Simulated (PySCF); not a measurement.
Run report: Si3H8O, geometry relaxation

The run: geometry relaxation of Si3H8O, SMILES [SiH3]O[SiH2][SiH3]. Method and program: PBE0-D3(BJ)/def2-SVP geometry optimisation, gas phase (PySCF 2.14.0).

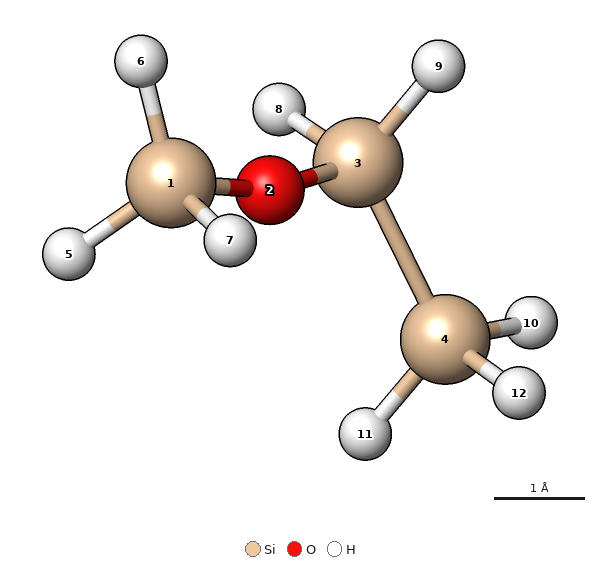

The starting structure (ball-and-stick view, seen at a tilt; atoms are numbered from 1 in the order of the input). Bond lengths as drawn: H–Si 1.42 to 1.50 Å, O–Si 1.63 to 1.64 Å and Si–Si 2.26 Å.

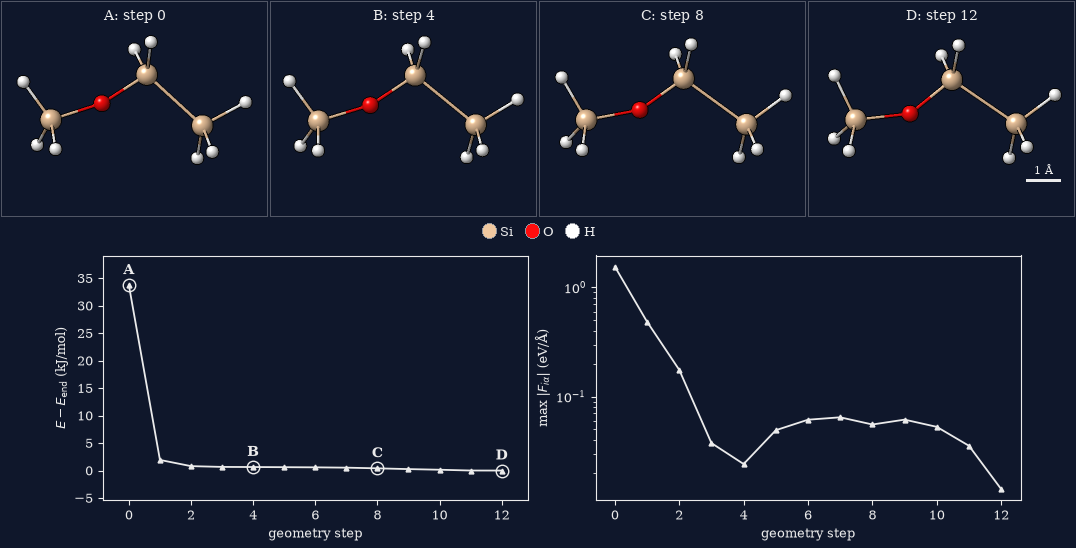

Frames of the relaxation (ball-and-stick view, seen at a tilt) above the curves, on which the letters mark them (steps are counted from 0).

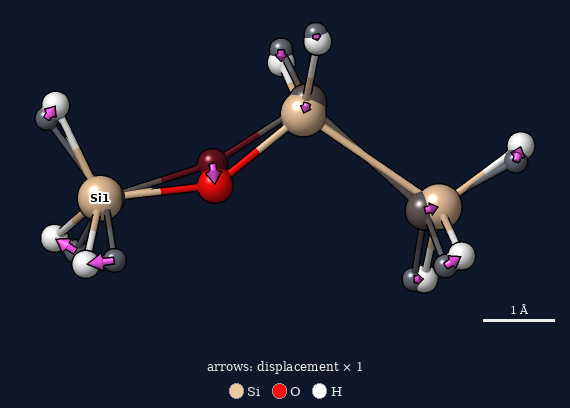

Start (faint) and end (solid) with the displacements as pink arrows, at true length (ball-and-stick view, seen at a tilt). The two geometries are laid on each other by the best rigid fit. The largest move after the best rigid fit is that of H7, 0.41 Å. By element the largest moves are H 0.41 Å, O 0.32 Å, Si 0.21 Å. Among the contacts that change: Si3–Si4 2.264 → 2.342 Å, Si1–H6 1.423 → 1.496 Å, Si4–H11 1.454 → 1.495 Å, Si3–H8 1.467 → 1.498 Å. Among the angles that change: Si1–O2–Si3 165.4° → 147.7°, Si4–Si3–H8 117.2° → 110.6°, O2–Si3–H8 104.3° → 110.4°. The energy falls by 33.7 kJ/mol in 12 geometry steps. The largest force component goes from 1.6 to 0.014 eV/Å. (Atoms are counted from 1 in the order of the input.)

The input and output of the run follow.

The input:
```
{"job": {"xc": "PBE0", "basis": "def2-SVP", "d3": "d3bj", "grid": 1, "shake": 0.01, "kind": "geom"}, "charge": 0, "multiplicity": 1}
Si     2.406840     0.374040     0.118610
O      0.856100    -0.136000     0.104850
Si    -0.520340    -1.021680     0.106250
Si    -2.198480     0.458190    -0.236340
H      2.663450     0.825470    -1.263490
H      3.259760    -0.689940     0.524050
H      2.414740     1.501570     1.071600
H     -0.299040    -2.036850    -0.929090
H     -0.499060    -1.711990     1.427240
H     -3.518900    -0.258530    -0.217030
H     -2.181870     1.160620    -1.509860
H     -2.343510     1.506820     0.794210
```

The first line tells a small driver script what to run in PySCF; the rest is the geometry in Å.

Launch command:
```bash
OMP_NUM_THREADS=1 python <driver script> task.json out
```

The program's output:
```
step   0  E = -947.77011377  max force = 0.030194
step   1  E = -947.78222655  max force = 0.009439
step   2  E = -947.78265666  max force = 0.003421
step   3  E = -947.78271112  max force = 0.000729
step   4  E = -947.78271894  max force = 0.000470
step   5  E = -947.78272942  max force = 0.000956
step   6  E = -947.78274074  max force = 0.001195
step   7  E = -947.78276250  max force = 0.001256
step   8  E = -947.78280947  max force = 0.001080
step   9  E = -947.78286207  max force = 0.001196
step  10  E = -947.78290659  max force = 0.001027
step  11  E = -947.78296077  max force = 0.000688
step  12  E = -947.78296343  max force = 0.000276
optimisation converged
```

Trajectory as extended XYZ (Å, eV, eV/Å), 9 of the 13 frames kept, from step=0 to step=12:
```
12
Properties=species:S:1:pos:R:3:forces:R:3 step=0 energy=-25790.13842
Si    2.4068    0.3740    0.1186   -1.2120   0.9727  -0.3878
O     0.8561   -0.1360    0.1048   -0.0327   0.3037  -0.0049
Si   -0.5203   -1.0217    0.1062    1.2196  -0.4287   0.5449
Si   -2.1985    0.4582   -0.2363   -1.5527  -0.0095   0.2672
H     2.6635    0.8255   -1.2635    0.4614   0.1636  -0.2256
H     3.2598   -0.6899    0.5241    1.0729  -0.9854   0.3917
H     2.4147    1.5016    1.0716    0.4059   0.2878   0.1716
H    -0.2990   -2.0368   -0.9291   -0.4393  -0.4873  -0.4827
H    -0.4991   -1.7120    1.4272   -0.5251  -0.1451   0.1153
H    -3.5189   -0.2585   -0.2170    0.0347  -0.0989   0.0061
H    -2.1819    1.1606   -1.5099    0.3099   0.2663  -0.7789
H    -2.3435    1.5068    0.7942    0.2574   0.1609   0.3831
12
Properties=species:S:1:pos:R:3:forces:R:3 step=2 energy=-25790.47973
Si    2.4434    0.4147    0.1143   -0.0071   0.0401  -0.0108
O     0.8750   -0.0922    0.1077   -0.0871  -0.0408   0.0026
Si   -0.5048   -1.0117    0.1124    0.1759   0.0337   0.0178
Si   -2.3106    0.4316   -0.2349   -0.1575   0.0099  -0.0034
H     2.8262    0.8761   -1.2532    0.0072  -0.0252   0.0015
H     3.3521   -0.6933    0.5359    0.0095  -0.0064  -0.0006
H     2.5871    1.5581    1.0628   -0.0008  -0.0174   0.0072
H    -0.4295   -2.0534   -0.9596   -0.0190   0.0001  -0.0022
H    -0.6436   -1.7131    1.4273   -0.0071  -0.0078  -0.0062
H    -3.6035   -0.3261   -0.2119    0.0315  -0.0091   0.0023
H    -2.1964    1.1186   -1.5581    0.0311   0.0116   0.0029
H    -2.3559    1.4624    0.8479    0.0235   0.0113  -0.0112
12
Properties=species:S:1:pos:R:3:forces:R:3 step=3 energy=-25790.48121
Si    2.4480    0.4153    0.1142    0.0216  -0.0013  -0.0014
O     0.8771   -0.0843    0.1077   -0.0375   0.0018  -0.0006
Si   -0.4999   -1.0028    0.1131    0.0104   0.0071   0.0031
Si   -2.3234    0.4294   -0.2341   -0.0040   0.0058  -0.0001
H     2.8360    0.8693   -1.2539   -0.0004  -0.0089   0.0003
H     3.3512   -0.6986    0.5353   -0.0013   0.0030  -0.0006
H     2.5982    1.5549    1.0655   -0.0035  -0.0041   0.0013
H    -0.4327   -2.0441   -0.9602    0.0024   0.0043  -0.0028
H    -0.6415   -1.7084    1.4254    0.0096  -0.0037   0.0013
H    -3.6069   -0.3406   -0.2110    0.0044  -0.0067   0.0000
H    -2.2003    1.1175   -1.5568    0.0012   0.0000   0.0076
H    -2.3660    1.4642    0.8453   -0.0030   0.0027  -0.0084
12
Properties=species:S:1:pos:R:3:forces:R:3 step=4 energy=-25790.48143
Si    2.4505    0.4144    0.1142    0.0146  -0.0117   0.0002
O     0.8772   -0.0789    0.1078   -0.0117   0.0241  -0.0013
Si   -0.4986   -0.9975    0.1137   -0.0156  -0.0078   0.0029
Si   -2.3281    0.4288   -0.2335    0.0185   0.0007   0.0029
H     2.8405    0.8642   -1.2545    0.0000  -0.0030  -0.0001
H     3.3490   -0.7031    0.5358   -0.0014   0.0023   0.0008
H     2.6045    1.5528    1.0658   -0.0016   0.0002  -0.0011
H    -0.4309   -2.0374   -0.9612    0.0004   0.0025  -0.0023
H    -0.6368   -1.7051    1.4254    0.0058  -0.0027  -0.0003
H    -3.6067   -0.3490   -0.2110    0.0001  -0.0034  -0.0005
H    -2.2053    1.1172   -1.5558   -0.0030  -0.0016   0.0023
H    -2.3757    1.4653    0.8440   -0.0062   0.0004  -0.0036
12
Properties=species:S:1:pos:R:3:forces:R:3 step=6 energy=-25790.48202
Si    2.4626    0.4093    0.1134   -0.0116  -0.0275   0.0013
O     0.8763   -0.0447    0.1077    0.0244   0.0614  -0.0003
Si   -0.4930   -0.9716    0.1160   -0.0247  -0.0377  -0.0011
Si   -2.3458    0.4247   -0.2290    0.0290  -0.0036   0.0041
H     2.8647    0.8386   -1.2580    0.0029   0.0075  -0.0015
H     3.3335   -0.7270    0.5424    0.0003  -0.0019   0.0041
H     2.6408    1.5477    1.0603    0.0038   0.0080  -0.0051
H    -0.4222   -2.0040   -0.9662   -0.0033  -0.0033   0.0019
H    -0.6152   -1.6887    1.4244   -0.0055   0.0000  -0.0026
H    -3.6011   -0.3903   -0.2116   -0.0074   0.0055  -0.0010
H    -2.2336    1.1134   -1.5515   -0.0050  -0.0034  -0.0094
H    -2.4273    1.4644    0.8426   -0.0028  -0.0050   0.0097
12
Properties=species:S:1:pos:R:3:forces:R:3 step=8 energy=-25790.48389
Si    2.4843    0.3981    0.1090   -0.0018  -0.0024  -0.0050
O     0.8637    0.0738    0.1062    0.0035   0.0555   0.0082
Si   -0.4741   -0.9027    0.1190    0.0151  -0.0498  -0.0160
Si   -2.3851    0.4066   -0.2154   -0.0281  -0.0011  -0.0106
H     2.9252    0.7554   -1.2713    0.0045  -0.0002  -0.0022
H     3.2610   -0.7902    0.5773   -0.0025  -0.0041   0.0042
H     2.7463    1.5477    1.0216    0.0021   0.0017  -0.0017
H    -0.3830   -1.9183   -0.9787    0.0061  -0.0095   0.0098
H    -0.5549   -1.6416    1.4184   -0.0101   0.0023   0.0019
H    -3.5821   -0.4933   -0.2156   -0.0083   0.0156   0.0008
H    -2.3084    1.1019   -1.5370    0.0033  -0.0003  -0.0050
H    -2.5534    1.4343    0.8571    0.0162  -0.0079   0.0156
12
Properties=species:S:1:pos:R:3:forces:R:3 step=9 energy=-25790.48532
Si    2.4905    0.3916    0.1052    0.0226   0.0283  -0.0125
O     0.8497    0.1745    0.1046   -0.0183   0.0213   0.0146
Si   -0.4555   -0.8510    0.1182    0.0271  -0.0404  -0.0236
Si   -2.4107    0.3888   -0.2061   -0.0615  -0.0039  -0.0185
H     2.9585    0.6809   -1.2822    0.0053  -0.0111  -0.0017
H     3.1860   -0.8310    0.6127   -0.0050  -0.0023   0.0035
H     2.8225    1.5498    0.9833   -0.0015  -0.0047   0.0042
H    -0.3378   -1.8559   -0.9873    0.0130  -0.0081   0.0114
H    -0.5037   -1.6029    1.4117   -0.0077   0.0040   0.0053
H    -3.5662   -0.5644   -0.2209   -0.0062   0.0181   0.0024
H    -2.3603    1.0947   -1.5234    0.0074   0.0040   0.0020
H    -2.6334    1.3966    0.8750    0.0248  -0.0052   0.0129
12
Properties=species:S:1:pos:R:3:forces:R:3 step=10 energy=-25790.48653
Si    2.4863    0.3954    0.1047    0.0132   0.0193  -0.0076
O     0.8453    0.1766    0.1041   -0.0387  -0.0009   0.0104
Si   -0.4550   -0.8577    0.1152    0.0409  -0.0104  -0.0210
Si   -2.4091    0.3858   -0.2082   -0.0528  -0.0045  -0.0126
H     2.9571    0.6775   -1.2835    0.0021  -0.0127   0.0010
H     3.1795   -0.8250    0.6204    0.0011  -0.0003   0.0013
H     2.8172    1.5582    0.9771   -0.0037  -0.0047   0.0029
H    -0.3274   -1.8657   -0.9862    0.0117  -0.0048   0.0088
H    -0.5061   -1.6055    1.4110   -0.0019   0.0030   0.0045
H    -3.5750   -0.5544   -0.2224   -0.0001   0.0109   0.0015
H    -2.3566    1.0978   -1.5224    0.0074   0.0053   0.0059
H    -2.6168    1.3886    0.8808    0.0208  -0.0003   0.0050
12
Properties=species:S:1:pos:R:3:forces:R:3 step=12 energy=-25790.48808
Si    2.4706    0.4049    0.1051    0.0004  -0.0004   0.0037
O     0.8275    0.1918    0.1033   -0.0107  -0.0100   0.0013
Si   -0.4510   -0.8710    0.1055    0.0063   0.0142  -0.0016
Si   -2.4073    0.3753   -0.2141   -0.0006  -0.0040   0.0038
H     2.9506    0.6514   -1.2868    0.0001  -0.0052   0.0004
H     3.1556   -0.8073    0.6511    0.0013   0.0021   0.0007
H     2.8014    1.5837    0.9551   -0.0038   0.0016  -0.0027
H    -0.2886   -1.8851   -0.9851    0.0004   0.0019  -0.0011
H    -0.5029   -1.6095    1.4070    0.0028  -0.0035  -0.0008
H    -3.5949   -0.5358   -0.2291    0.0022  -0.0020  -0.0007
H    -2.3467    1.1086   -1.5158    0.0012   0.0016   0.0025
H    -2.5749    1.3647    0.8946    0.0005   0.0038  -0.0056
```

Key numbers:

- outcome: converged
- total energy: −947.782963 hartree
- dipole moment: 0.46 D
- point group: C1
- hardware: 1 CPU thread, shared host
- wall time: 57 s
- peak memory: 0.44 GiB

Hardware: one thread of Arm Neoverse V1. The machine was shared with other jobs.
